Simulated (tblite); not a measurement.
Geometry relaxation, with input and output: CH5NO3Si3

- system: CH5NO3Si3, SMILES N#C[SiH]1O[SiH2]O[SiH2]O1
- method: GFN2-xTB geometry optimisation, gas phase (tblite 0.8.0)

It belongs to a series of runs on one base structure; here: H on Si replaced by CN.

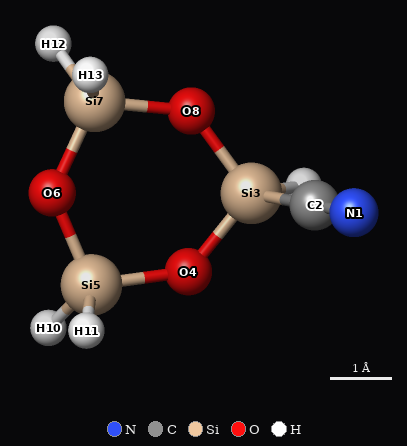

*The structure as given in the input (ball-and-stick view, seen at a tilt; atoms are numbered from 1 in the order of the input).*

Bond lengths as drawn: C–N 1.18 Å, C–Si 1.87 Å, H–Si 1.47 to 1.49 Å and O–Si 1.66 to 1.68 Å.

### Input file
```
{"job": {"kind": "relax", "xc": "GFN2-xTB", "basis": "xTB"}, "charge": 0, "multiplicity": 1}
N      2.878700    -2.181200     1.135300
C      2.096300    -1.723200     0.380200
Si     0.847000    -0.980100    -0.797400
O     -0.744200    -1.262200    -0.340800
Si    -1.809100    -0.328700     0.541500
O     -1.281500     1.243500     0.408200
Si     0.150200     1.905600    -0.140000
O      0.982100     0.693300    -0.916800
H      1.021900    -1.546100    -2.160100
H     -3.172400    -0.452500    -0.030200
H     -1.787500    -0.747400     1.950800
H     -0.131700     3.008200    -1.074100
H      0.945800     2.371200     1.025700
```

The first line tells a small driver script what to run in tblite; the rest is the geometry in Å.

Launch command:
```bash
OMP_NUM_THREADS=1 python <driver script> task.json out
```

### What the program printed
```
step      E/eV     max force
  0    -687.70567    4.050
  1    -687.37571   14.227
  2    -687.90013    0.983
  3    -687.94482    0.732
  4    -688.02433    0.504
  5    -688.04098    0.389
  6    -688.07974    0.575
  7    -688.09584    0.590
  8    -688.12207    0.243
  9    -688.12624    0.199
 10    -688.13350    0.283
 11    -688.13886    0.329
 12    -688.14303    0.212
 13    -688.14555    0.142
 14    -688.14776    0.127
 15    -688.15012    0.195
 16    -688.15242    0.173
 17    -688.15393    0.095
 18    -688.15488    0.086
 19    -688.15560    0.064
 20    -688.15625    0.067
 21    -688.15706    0.082
 22    -688.15815    0.104
 23    -688.15929    0.119
 24    -688.16011    0.090
 25    -688.16057    0.053
 26    -688.16096    0.061
 27    -688.16150    0.086
 28    -688.16207    0.087
 29    -688.16244    0.053
 30    -688.16264    0.050
 31    -688.16286    0.050
 32    -688.16333    0.080
 33    -688.16419    0.132
 34    -688.16535    0.139
 35    -688.16617    0.097
 36    -688.16658    0.056
 37    -688.16684    0.075
 38    -688.16741    0.101
 39    -688.16836    0.148
 40    -688.16969    0.157
 41    -688.17082    0.099
 42    -688.17143    0.069
 43    -688.17163    0.063
 44    -688.17172    0.032
 45    -688.17183    0.027
 46    -688.17192    0.056
 47    -688.17200    0.026
 48    -688.17205    0.047
 49    -688.17208    0.013
 50    -688.17210    0.015
 51    -688.17214    0.040
 52    -688.17220    0.060
 53    -688.17228    0.067
 54    -688.17236    0.043
 55    -688.17241    0.026
 56    -688.17246    0.026
 57    -688.17252    0.045
 58    -688.17262    0.069
 59    -688.17279    0.082
 60    -688.17302    0.086
 61    -688.17322    0.062
 62    -688.17335    0.032
 63    -688.17338    0.008
```

### Trajectory as extended XYZ (Å, eV, eV/Å), 17 of the 64 frames kept, from step=0 to step=63
```
13
Properties=species:S:1:pos:R:3:forces:R:3 step=0 energy=-687.70567
N     2.8787   -2.1812    1.1353   -2.6580   1.5290  -2.6460
C     2.0963   -1.7232    0.3802    2.4270  -1.3060   2.7130
Si    0.8470   -0.9801   -0.7974   -1.4110   1.0370  -0.7010
O    -0.7442   -1.2622   -0.3408    0.8820   0.5580   0.3360
Si   -1.8091   -0.3287    0.5415    0.3000   0.3230  -0.3890
O    -1.2815    1.2435    0.4082    0.6030  -0.5060  -0.2600
Si    0.1502    1.9056   -0.1400   -0.2570  -0.4580   0.2600
O     0.9821    0.6933   -0.9168   -0.3180  -0.8400   0.6650
H     1.0219   -1.5461   -2.1601   -0.1250   0.3030   0.6020
H    -3.1724   -0.4525   -0.0302    0.6680   0.1170  -0.0550
H    -1.7875   -0.7474    1.9508    0.2190   0.1310  -0.2640
H    -0.1317    3.0082   -1.0741   -0.0420  -0.5380   0.0740
H     0.9458    2.3712    1.0257   -0.2890  -0.3490  -0.3350
13
Properties=species:S:1:pos:R:3:forces:R:3 step=4 energy=-688.02433
N     2.8422   -2.1624    1.0922   -0.0740   0.0350  -0.0940
C     2.0675   -1.6948    0.3903   -0.3840   0.2840  -0.1610
Si    0.8016   -0.9433   -0.8128    0.2340  -0.1640   0.3210
O    -0.7099   -1.2267   -0.3011   -0.0280  -0.3990   0.0510
Si   -1.7817   -0.3182    0.5240   -0.0740   0.0010   0.2370
O    -1.2447    1.2110    0.3916   -0.2310   0.1620   0.1060
Si    0.1433    1.8735   -0.1288    0.0200   0.1580   0.0000
O     0.9608    0.6664   -0.8627    0.3460   0.1550  -0.0650
H     1.0068   -1.5196   -2.1195   -0.1090   0.0510  -0.1640
H    -3.1123   -0.4399   -0.0448    0.1540   0.0780  -0.2920
H    -1.7634   -0.7323    1.9204    0.1870   0.0590   0.0180
H    -0.1375    2.9499   -1.0688   -0.0990  -0.2940  -0.1380
H     0.9228    2.3370    1.0022    0.0570  -0.1260   0.1810
13
Properties=species:S:1:pos:R:3:forces:R:3 step=8 energy=-688.12207
N     2.8019   -2.1413    1.0465    0.1350  -0.0610   0.1920
C     2.0056   -1.6387    0.3981    0.1080  -0.0900   0.0210
Si    0.7825   -0.9262   -0.8024   -0.0760   0.0360  -0.1270
O    -0.7018   -1.2779   -0.2540   -0.0340   0.1550   0.0060
Si   -1.7622   -0.3164    0.5383   -0.0360  -0.0040   0.0250
O    -1.2642    1.2285    0.4024    0.1140  -0.0910  -0.0260
Si    0.1466    1.8608   -0.1126    0.0050   0.0490   0.0380
O     1.0150    0.6780   -0.8352   -0.1460   0.0080   0.0400
H     0.9676   -1.4839   -2.1226   -0.1070   0.0620  -0.1160
H    -3.0449   -0.4148   -0.1301    0.0540   0.0100  -0.1280
H    -1.7034   -0.7140    1.9320    0.0380   0.0330   0.0910
H    -0.1703    2.8581   -1.1159   -0.0370  -0.0880  -0.0920
H     0.9232    2.2885    1.0375   -0.0170  -0.0190   0.0740
13
Properties=species:S:1:pos:R:3:forces:R:3 step=12 energy=-688.14303
N     2.8061   -2.1397    1.0652   -0.0700   0.0640   0.0130
C     2.0140   -1.6457    0.4017    0.0060  -0.0440  -0.1270
Si    0.7760   -0.9234   -0.8112    0.1470  -0.1010   0.1150
O    -0.7031   -1.2674   -0.2445    0.0660  -0.0120  -0.0340
Si   -1.7656   -0.3160    0.5513    0.0230   0.0020  -0.0050
O    -1.2532    1.2203    0.4058   -0.0440   0.0520   0.0960
Si    0.1488    1.8683   -0.1012   -0.0040  -0.0350  -0.0250
O     1.0058    0.6806   -0.8242    0.0180  -0.0630  -0.0160
H     0.9320   -1.4595   -2.1492   -0.0880   0.0820   0.0170
H    -3.0166   -0.4060   -0.1799    0.0320  -0.0040   0.0080
H    -1.6813   -0.7010    1.9528   -0.0500   0.0430  -0.0380
H    -0.1869    2.8164   -1.1481    0.0080  -0.0210   0.0130
H     0.9196    2.2736    1.0637   -0.0450   0.0360  -0.0150
13
Properties=species:S:1:pos:R:3:forces:R:3 step=16 energy=-688.15242
N     2.8008   -2.1300    1.0835    0.0460  -0.0270   0.0490
C     2.0267   -1.6630    0.3822    0.0500  -0.0330   0.0360
Si    0.7896   -0.9342   -0.8060   -0.1120   0.0740  -0.1090
O    -0.6923   -1.2636   -0.2432   -0.0220  -0.0550   0.0780
Si   -1.7588   -0.3147    0.5511    0.0280   0.0210  -0.0270
O    -1.2538    1.2264    0.4276    0.0230   0.0010   0.0220
Si    0.1480    1.8608   -0.1007   -0.0170  -0.0240   0.0080
O     1.0051    0.6706   -0.8195    0.0670   0.0450   0.0460
H     0.8973   -1.4315   -2.1590   -0.0170  -0.0040  -0.0610
H    -2.9978   -0.4040   -0.1994    0.0120  -0.0140   0.0150
H    -1.6846   -0.6866    1.9552   -0.0500   0.0000  -0.0230
H    -0.1916    2.7943   -1.1594    0.0170  -0.0130   0.0180
H     0.9070    2.2761    1.0698   -0.0260   0.0300  -0.0520
13
Properties=species:S:1:pos:R:3:forces:R:3 step=20 energy=-688.15625
N     2.8007   -2.1273    1.0941   -0.0300   0.0100  -0.0470
C     2.0345   -1.6720    0.3753   -0.0290   0.0220  -0.0190
Si    0.7866   -0.9331   -0.8127    0.0500  -0.0390   0.0230
O    -0.6870   -1.2715   -0.2297    0.0450   0.0130   0.0230
Si   -1.7539   -0.3123    0.5496   -0.0200  -0.0300   0.0140
O    -1.2513    1.2289    0.4404    0.0130  -0.0240  -0.0220
Si    0.1466    1.8563   -0.0997    0.0270   0.0210  -0.0060
O     1.0168    0.6708   -0.8088    0.0050  -0.0340   0.0350
H     0.8771   -1.4182   -2.1738   -0.0170   0.0130  -0.0040
H    -2.9864   -0.4049   -0.2076   -0.0220  -0.0070  -0.0140
H    -1.6945   -0.6803    1.9527   -0.0450  -0.0200   0.0280
H    -0.1918    2.7809   -1.1631   -0.0050   0.0210  -0.0270
H     0.8984    2.2831    1.0657    0.0270   0.0550   0.0170
13
Properties=species:S:1:pos:R:3:forces:R:3 step=24 energy=-688.16011
N     2.7962   -2.1247    1.0927    0.0170  -0.0190  -0.0110
C     2.0362   -1.6766    0.3636    0.0310  -0.0280  -0.0060
Si    0.7916   -0.9387   -0.8190   -0.0500   0.0430  -0.0100
O    -0.6691   -1.2772   -0.2027   -0.0190  -0.0030  -0.0150
Si   -1.7545   -0.3178    0.5516    0.0250  -0.0090  -0.0060
O    -1.2397    1.2200    0.4444   -0.0080   0.0040  -0.0220
Si    0.1525    1.8582   -0.1000    0.0100  -0.0230   0.0100
O     1.0330    0.6641   -0.7822   -0.0010   0.0070  -0.0230
H     0.8514   -1.4021   -2.1936   -0.0060   0.0310   0.0840
H    -2.9819   -0.4100   -0.2168    0.0100  -0.0040  -0.0210
H    -1.7264   -0.6819    1.9560   -0.0290  -0.0220   0.0330
H    -0.1907    2.7740   -1.1719    0.0000  -0.0140  -0.0170
H     0.8970    2.3132    1.0601    0.0190   0.0380   0.0050
13
Properties=species:S:1:pos:R:3:forces:R:3 step=28 energy=-688.16207
N     2.7984   -2.1285    1.0886    0.0240  -0.0290  -0.0270
C     2.0416   -1.6839    0.3541   -0.0140   0.0100  -0.0030
Si    0.7884   -0.9345   -0.8157    0.0430  -0.0190   0.0730
O    -0.6662   -1.2819   -0.1933   -0.0170  -0.0020   0.0080
Si   -1.7532   -0.3214    0.5546   -0.0380   0.0170   0.0230
O    -1.2359    1.2160    0.4419    0.0060  -0.0060   0.0170
Si    0.1569    1.8581   -0.0976   -0.0160   0.0390  -0.0010
O     1.0408    0.6649   -0.7754   -0.0020   0.0260   0.0050
H     0.8362   -1.3872   -2.1883    0.0020  -0.0120  -0.0330
H    -2.9739   -0.4127   -0.2275    0.0240  -0.0010   0.0010
H    -1.7473   -0.6866    1.9626   -0.0060   0.0060  -0.0430
H    -0.1901    2.7635   -1.1797    0.0080  -0.0240   0.0110
H     0.8998    2.3348    1.0579   -0.0140  -0.0050  -0.0320
13
Properties=species:S:1:pos:R:3:forces:R:3 step=32 energy=-688.16333
N     2.8063   -2.1392    1.0770    0.0290  -0.0310  -0.0200
C     2.0452   -1.6876    0.3514    0.0310  -0.0170   0.0370
Si    0.7900   -0.9331   -0.8063   -0.0420   0.0210  -0.0650
O    -0.6647   -1.2835   -0.1826    0.0230   0.0190   0.0070
Si   -1.7567   -0.3210    0.5572    0.0320   0.0000  -0.0420
O    -1.2319    1.2132    0.4459   -0.0130   0.0310   0.0350
Si    0.1563    1.8618   -0.0969   -0.0050  -0.0380  -0.0090
O     1.0455    0.6674   -0.7661   -0.0120  -0.0310   0.0160
H     0.8269   -1.3785   -2.1865    0.0090   0.0090   0.0540
H    -2.9668   -0.4152   -0.2355   -0.0340   0.0050  -0.0300
H    -1.7652   -0.6895    1.9601   -0.0010  -0.0020   0.0340
H    -0.1887    2.7547   -1.1853   -0.0200   0.0250  -0.0380
H     0.8993    2.3510    1.0498    0.0030   0.0080   0.0200
13
Properties=species:S:1:pos:R:3:forces:R:3 step=35 energy=-688.16617
N     2.8415   -2.1824    1.0367   -0.0300   0.0170  -0.0340
C     2.0594   -1.6994    0.3542    0.0730  -0.0630   0.0080
Si    0.7940   -0.9303   -0.7840   -0.0400   0.0250  -0.0580
O    -0.6570   -1.2809   -0.1548    0.0160   0.0010   0.0130
Si   -1.7642   -0.3162    0.5567    0.0280   0.0020  -0.0250
O    -1.2274    1.2168    0.4731   -0.0100   0.0210  -0.0140
Si    0.1495    1.8681   -0.0982    0.0040  -0.0230   0.0000
O     1.0515    0.6687   -0.7393   -0.0020  -0.0140   0.0200
H     0.8064   -1.3555   -2.1710    0.0360  -0.0200   0.0470
H    -2.9540   -0.4189   -0.2674   -0.0190   0.0340  -0.0190
H    -1.8082   -0.6947    1.9560   -0.0040   0.0120   0.0420
H    -0.1918    2.7349   -1.2112   -0.0410  -0.0010  -0.0040
H     0.8960    2.3903    1.0316   -0.0130   0.0070   0.0250
13
Properties=species:S:1:pos:R:3:forces:R:3 step=39 energy=-688.16836
N     2.8578   -2.2022    1.0169    0.0110  -0.0110  -0.0050
C     2.0715   -1.7132    0.3445   -0.0490   0.0260  -0.0660
Si    0.7941   -0.9281   -0.7779    0.0830  -0.0590   0.1080
O    -0.6518   -1.2796   -0.1409   -0.0180   0.0010   0.0160
Si   -1.7655   -0.3116    0.5549   -0.0530   0.0050   0.0570
O    -1.2304    1.2235    0.4800   -0.0080  -0.0350  -0.0230
Si    0.1458    1.8701   -0.0978   -0.0120   0.0440   0.0110
O     1.0531    0.6682   -0.7244    0.0200   0.0270   0.0040
H     0.8114   -1.3562   -2.1577    0.0180  -0.0400  -0.0810
H    -2.9498   -0.4074   -0.2854    0.0500   0.0270   0.0340
H    -1.8221   -0.6896    1.9598   -0.0040   0.0370  -0.0740
H    -0.2069    2.7232   -1.2212   -0.0110  -0.0220   0.0320
H     0.8884    2.4035    1.0315   -0.0260  -0.0010  -0.0130
13
Properties=species:S:1:pos:R:3:forces:R:3 step=43 energy=-688.17163
N     2.8983   -2.2552    0.9577   -0.0190   0.0060  -0.0350
C     2.0977   -1.7434    0.3195    0.0330  -0.0110   0.0520
Si    0.8023   -0.9277   -0.7498   -0.0060   0.0000  -0.0200
O    -0.6366   -1.2768   -0.0928    0.0030   0.0060  -0.0110
Si   -1.7746   -0.3028    0.5565    0.0110  -0.0080  -0.0040
O    -1.2308    1.2284    0.4972   -0.0110   0.0020  -0.0150
Si    0.1364    1.8785   -0.0964    0.0050  -0.0170   0.0020
O     1.0663    0.6689   -0.6770    0.0020  -0.0090  -0.0080
H     0.8112   -1.3506   -2.1372   -0.0090   0.0080   0.0030
H    -2.9289   -0.3859   -0.3229    0.0100   0.0030   0.0080
H    -1.8791   -0.6788    1.9541   -0.0080   0.0160   0.0110
H    -0.2349    2.6907   -1.2429    0.0030  -0.0050   0.0090
H     0.8683    2.4552    1.0162   -0.0150   0.0080   0.0080
13
Properties=species:S:1:pos:R:3:forces:R:3 step=47 energy=-688.17200
N     2.9097   -2.2702    0.9404    0.0160  -0.0100   0.0110
C     2.1026   -1.7470    0.3207   -0.0150   0.0070  -0.0200
Si    0.8044   -0.9276   -0.7440    0.0100  -0.0010   0.0120
O    -0.6331   -1.2760   -0.0842   -0.0010  -0.0090  -0.0010
Si   -1.7748   -0.3019    0.5571    0.0010   0.0040   0.0020
O    -1.2326    1.2297    0.4991    0.0050  -0.0020  -0.0090
Si    0.1350    1.8775   -0.0955    0.0010   0.0040  -0.0010
O     1.0700    0.6683   -0.6682    0.0020   0.0050   0.0010
H     0.8063   -1.3451   -2.1324   -0.0020  -0.0020  -0.0080
H    -2.9206   -0.3820   -0.3321   -0.0110  -0.0070   0.0000
H    -1.8931   -0.6733    1.9548    0.0010   0.0110   0.0060
H    -0.2392    2.6802   -1.2475    0.0060   0.0030   0.0010
H     0.8609    2.4680    1.0139   -0.0130  -0.0040   0.0050
13
Properties=species:S:1:pos:R:3:forces:R:3 step=51 energy=-688.17214
N     2.9055   -2.2639    0.9485   -0.0250   0.0150  -0.0240
C     2.1005   -1.7447    0.3219    0.0290  -0.0190   0.0190
Si    0.8047   -0.9288   -0.7482   -0.0100   0.0040  -0.0060
O    -0.6350   -1.2767   -0.0917    0.0000   0.0020   0.0050
Si   -1.7736   -0.3031    0.5570   -0.0030  -0.0050  -0.0070
O    -1.2333    1.2287    0.4925   -0.0020  -0.0010  -0.0020
Si    0.1365    1.8765   -0.0958    0.0010   0.0010  -0.0050
O     1.0687    0.6679   -0.6749    0.0020  -0.0010   0.0040
H     0.8096   -1.3494   -2.1366   -0.0020   0.0050   0.0120
H    -2.9262   -0.3839   -0.3239    0.0000  -0.0090   0.0030
H    -1.8853   -0.6701    1.9568    0.0060   0.0070  -0.0010
H    -0.2358    2.6874   -1.2421    0.0080   0.0040  -0.0060
H     0.8594    2.4605    1.0188   -0.0040  -0.0040   0.0070
13
Properties=species:S:1:pos:R:3:forces:R:3 step=55 energy=-688.17241
N     2.9129   -2.2732    0.9358   -0.0080   0.0050  -0.0080
C     2.1045   -1.7489    0.3182    0.0080  -0.0080   0.0040
Si    0.8050   -0.9276   -0.7429    0.0050  -0.0010   0.0030
O    -0.6330   -1.2786   -0.0846    0.0040   0.0030   0.0060
Si   -1.7749   -0.3038    0.5557    0.0000   0.0100   0.0010
O    -1.2336    1.2271    0.4867   -0.0160   0.0160  -0.0130
Si    0.1367    1.8773   -0.0973   -0.0050   0.0030   0.0030
O     1.0739    0.6683   -0.6675   -0.0080   0.0000   0.0080
H     0.8045   -1.3439   -2.1318    0.0000  -0.0020  -0.0090
H    -2.9261   -0.3900   -0.3260   -0.0020  -0.0090  -0.0030
H    -1.8899   -0.6559    1.9585    0.0040  -0.0100   0.0080
H    -0.2306    2.6860   -1.2474    0.0110  -0.0050   0.0040
H     0.8463    2.4638    1.0248    0.0060  -0.0020  -0.0030
13
Properties=species:S:1:pos:R:3:forces:R:3 step=59 energy=-688.17279
N     2.9265   -2.2909    0.9112    0.0550  -0.0340   0.0510
C     2.1106   -1.7552    0.3150   -0.0490   0.0290  -0.0510
Si    0.8063   -0.9258   -0.7329   -0.0080  -0.0080  -0.0100
O    -0.6305   -1.2768   -0.0719   -0.0010   0.0140   0.0070
Si   -1.7789   -0.2999    0.5550    0.0020  -0.0060   0.0150
O    -1.2435    1.2329    0.4737   -0.0250  -0.0020  -0.0100
Si    0.1333    1.8810   -0.0975   -0.0040  -0.0130   0.0150
O     1.0753    0.6695   -0.6535    0.0080  -0.0070   0.0010
H     0.8042   -1.3409   -2.1231   -0.0040   0.0060   0.0020
H    -2.9274   -0.4011   -0.3304    0.0160  -0.0010   0.0120
H    -1.8943   -0.6443    1.9616    0.0020   0.0040  -0.0250
H    -0.2202    2.6841   -1.2544    0.0020   0.0110  -0.0090
H     0.8343    2.4678    1.0294    0.0060   0.0060   0.0020
13
Properties=species:S:1:pos:R:3:forces:R:3 step=63 energy=-688.17338
N     2.9343   -2.2994    0.8981   -0.0010  -0.0010   0.0010
C     2.1165   -1.7638    0.3034    0.0050  -0.0040   0.0050
Si    0.8062   -0.9259   -0.7297   -0.0010   0.0010  -0.0010
O    -0.6253   -1.2753   -0.0571    0.0030  -0.0030   0.0010
Si   -1.7803   -0.2979    0.5556   -0.0020  -0.0030  -0.0040
O    -1.2609    1.2385    0.4434   -0.0020   0.0000  -0.0040
Si    0.1317    1.8808   -0.0961   -0.0020   0.0020  -0.0070
O     1.0805    0.6678   -0.6372    0.0020  -0.0010   0.0020
H     0.7932   -1.3307   -2.1231   -0.0050   0.0040   0.0030
H    -2.9287   -0.4256   -0.3247    0.0010   0.0050  -0.0010
H    -1.8918   -0.6216    1.9660    0.0030  -0.0020   0.0040
H    -0.1946    2.6874   -1.2593   -0.0040   0.0040   0.0020
H     0.8148    2.4661    1.0430    0.0030  -0.0030  -0.0010
```

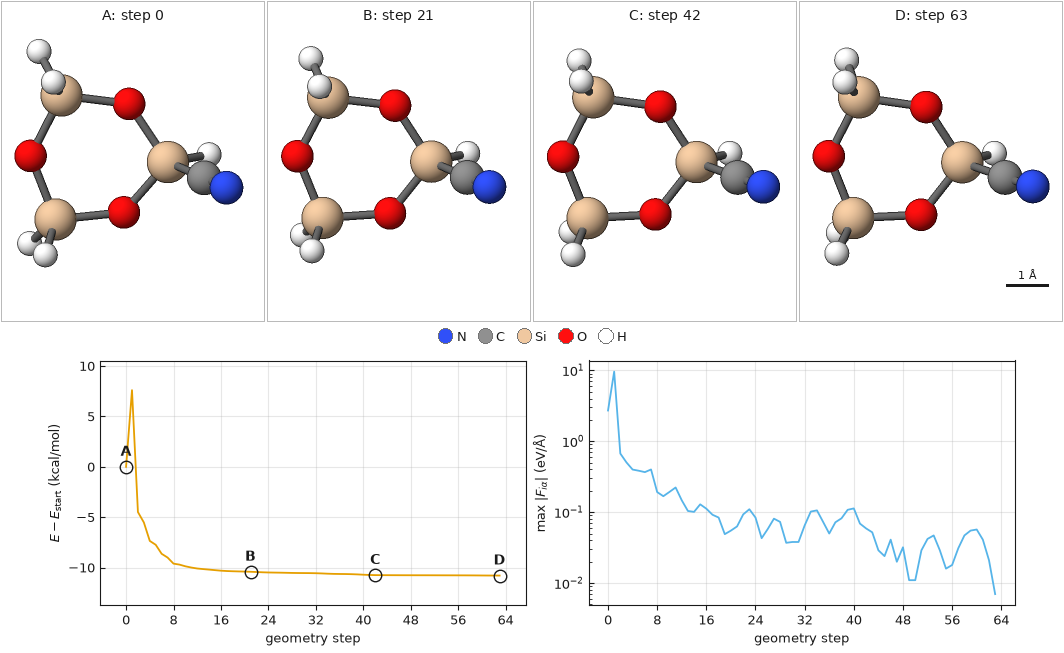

*Frames of the relaxation (ball-and-stick view, seen at a tilt) above the curves, on which the letters mark them (steps are counted from 0).*

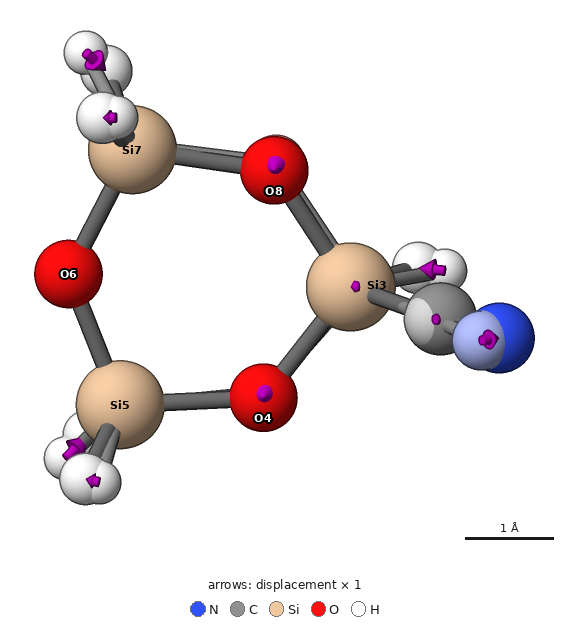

*Start (faint) and end (solid) with the displacements as pink arrows, at true length (ball-and-stick view, seen at a tilt). The two geometries are laid on each other by the best rigid fit.*

The atom that moves furthest after the best rigid fit is H10 (0.38 Å). Largest moves by element: H 0.38 Å, O 0.31 Å, N 0.27 Å, Si 0.10 Å, C 0.09 Å. Among the contacts that change: Si3–O4 1.679 → 1.620 Å, Si5–O6 1.664 → 1.626 Å, O4–Si5 1.668 → 1.632 Å, N1–C2 1.180 → 1.144 Å. Among the angles that change: H12–Si7–H13 111.4° → 120.7°, C2–Si3–O4 113.3° → 107.1°, O4–Si3–O8 105.2° → 109.8°. The energy falls by 10.8 kcal/mol in 63 geometry steps. Largest force component: 2.7 eV/Å at the start, 0.007 eV/Å at the end. (Atoms are counted from 1 in the order of the input.)

### Key numbers

```csv
quantity,value
outcome,converged
total energy,−688.1734 eV
hardware,"1 CPU thread, shared host"
wall time,3.8 s
peak memory,0.18 GiB
```

Hardware used: one thread of Intel Xeon at 2.5 GHz. The machine was shared with other jobs.
